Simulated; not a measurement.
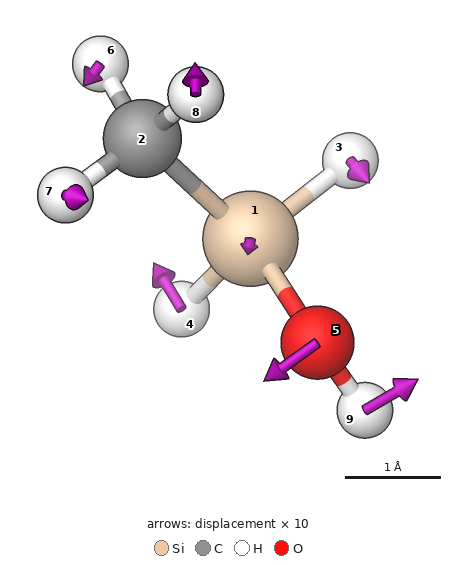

A relaxation of CH6OSi. The starting structure is drawn; purple arrows show the displacements, magnified 10 times. The two geometries are superimposed by the best rigid fit.

A ball-and-stick model, seen from a free direction.

The calculation used an electronic-structure code, RKS PBE0-D4/def2-TZVP.

Input
```yaml
crystal:
  periodic: [false, false, false]
  atoms:
    - {symbol: Si, position_ang: [0.036830, 0.935032, 1.176831]}
    - {symbol: C, position_ang: [-0.739772, -0.743416, 1.219065]}
    - {symbol: H, position_ang: [1.484880, 0.868599, 1.525617]}
    - {symbol: H, position_ang: [-0.606419, 1.876198, 2.140247]}
    - {symbol: O, position_ang: [-0.148053, 1.526030, -0.366396]}
    - {symbol: H, position_ang: [-0.586425, -1.210832, 2.195196]}
    - {symbol: H, position_ang: [-1.814376, -0.681422, 1.032941]}
    - {symbol: H, position_ang: [-0.286240, -1.372251, 0.447696]}
    - {symbol: H, position_ang: [0.069056, 2.448897, -0.502743]}
basis:
  gaussian: {orbitals: def2-TZVP}
hamiltonian: {xc: pbe0, dispersion: d4}
relax: {f_tol: 0.005, max_steps: 200}
```

Command:
```bash
dft run in.yaml --threads 4 --pin off --events-out ev --progress --plain --max-ram 9574MiB
```

Q: Describe the change and its energy.

A: The atom that moves furthest after the best rigid fit is O5 (0.072 Å). Largest moves by element: O 0.072 Å, H 0.070 Å, Si 0.019 Å, C 0.008 Å. Some distances before and after: Si1–O5 1.663 → 1.652 Å, Si1–C2 1.850 → 1.855 Å. Over 8 geometry steps the energy falls by 0.007 eV. Largest force component: 0.35 eV/Å at the start, 0.00076 eV/Å at the end. The forces were under the threshold at step 6 (counted from 0), but the run went on from there.

The PBE0-D4/def2-TZVP relaxation behind this (9 atoms in its input) needed 25 s of wall time on 4 threads of Intel Xeon at 2.5 GHz. The host was shared with other jobs. The program was a development build.
